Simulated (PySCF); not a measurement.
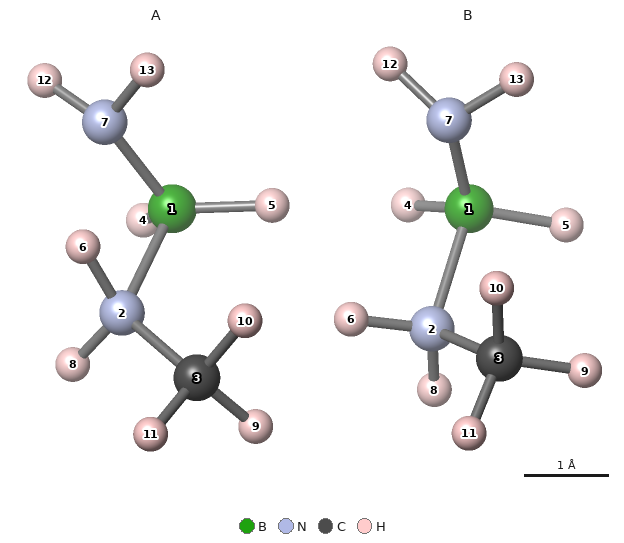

Two geometries of CH9BN2 (started from a transition state, displaced along its imaginary mode), drawn at one scale. One is the start of a relaxation, the other its converged end. Style: ball-and-stick. Shown from a free direction.

The calculation used PySCF, RKS PBE0-D4/def2-TZVP, density fitting. 

Question: Which of the two is the end point?

Answer: Structure B is the relaxed one. Over 36 geometry steps the energy falls by 55.1 kJ/mol. The largest move after the best rigid fit is that of H6, 1.07 Å. By element the largest moves are H 1.07 Å, N 0.43 Å, C 0.29 Å, B 0.19 Å. Some distances before and after: B1–N7 1.547 → 1.494 Å, B1–N2 1.651 → 1.673 Å, B1–H4 1.212 → 1.220 Å, N2–H6 1.009 → 1.016 Å. Bond angles that change, for instance: B1–N2–H6 77.5° → 106.0°, N2–B1–N7 92.3° → 106.3°, C3–N2–H6 118.5° → 109.8°. Groups turn about B1–N2 by about 55°.

Timing: the PBE0-D4/def2-TZVP run behind this (13 atoms in its input) took 7.2 min (wall time) on 4 threads of Arm Neoverse V2. The host was shared with other jobs, which can slow a run.
